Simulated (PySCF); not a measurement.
C₆H₁₁NSi (SMILES C#CC/C=N\[SiH](C)C)

```yaml
atoms:
  - { symbol: C, position_ang: [3.9148, 0.9521, 0.2140] }
  - { symbol: C, position_ang: [3.1048, 0.1361, -0.1176] }
  - { symbol: C, position_ang: [2.0953, -0.8390, -0.4761] }
  - { symbol: C, position_ang: [1.0999, -0.9399, 0.6511] }
  - { symbol: N, position_ang: [-0.1074, -0.6324, 0.6226] }
  - { symbol: Si, position_ang: [-1.2147, 0.0398, -0.5123] }
  - { symbol: C, position_ang: [-2.7346, -1.0899, -0.4080] }
  - { symbol: C, position_ang: [-1.5777, 1.7761, 0.1630] }
  - { symbol: H, position_ang: [4.6354, 1.6660, 0.4807] }
  - { symbol: H, position_ang: [2.5736, -1.8117, -0.6248] }
  - { symbol: H, position_ang: [1.5902, -0.5341, -1.3944] }
  - { symbol: H, position_ang: [1.5186, -1.3075, 1.5909] }
  - { symbol: H, position_ang: [-0.8004, 0.1576, -1.9282] }
  - { symbol: H, position_ang: [-2.5205, -2.0854, -0.7834] }
  - { symbol: H, position_ang: [-3.5547, -0.6862, -0.9928] }
  - { symbol: H, position_ang: [-3.0753, -1.1911, 0.6174] }
  - { symbol: H, position_ang: [-1.8896, 1.7341, 1.2016] }
  - { symbol: H, position_ang: [-0.6984, 2.4106, 0.1089] }
  - { symbol: H, position_ang: [-2.3691, 2.2542, -0.4050] }
```

Geometry: GFN2-xTB.

The calculation used PBE0/pcSseg-1, SCF density, gas phase, non-relativistic in PySCF.

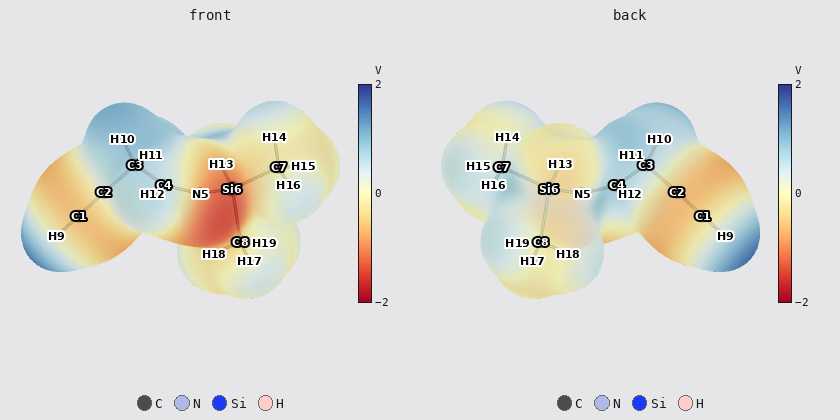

Figure 1. The molecular electrostatic potential painted on the density surface at 0.002 e/bohr³, seen from the front and from behind; red is negative and blue positive.

Question: Which sites attract a positive test charge, and which a negative one?

Answer: A positive charge is drawn to the negative regions and a negative charge to the positive ones. The most negative region (about −1.5 V) lies over N5, the most positive (about +1.5 V) over H9. N5 is a likely acceptor of a hydrogen bond.

Question: How polar is the molecule by this calculation?

Answer: Its dipole moment is 0.97 D.

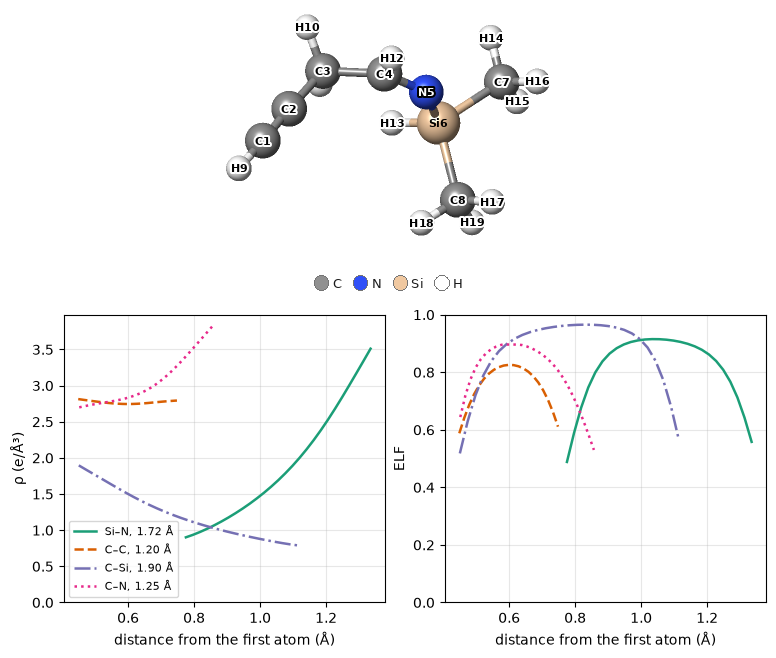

Figure 2. Electron density and electron localisation function along straight lines between neighbouring atoms. The curves leave out the atomic cores. The structure is drawn too.

Question: Compare the contacts.

Answer: Si–N (1.72 Å): ρ is about 1.1 e/Å³ halfway; the ELF peaks at about 0.90 between the atoms (a polar covalent bond).
C–C (1.20 Å): ρ at the midpoint is about 2.7 e/Å³; the ELF peaks at about 0.85 between the atoms: a short, multiple covalent bond.
C–Si (1.90 Å): ρ at the midpoint is about 0.93 e/Å³; the ELF peaks at about 0.95 between the atoms (a covalent bond).
C–N (1.25 Å): ρ at the midpoint is about 2.9 e/Å³; the ELF peaks at about 0.90 between the atoms: a short, multiple covalent bond.

The PBE0/pcSseg-1 NMR shielding run behind this (19 atoms in its input) took 46 s (wall time) on one thread of Arm Neoverse V1, with a peak memory of 0.88 GiB. The host was shared with other jobs.
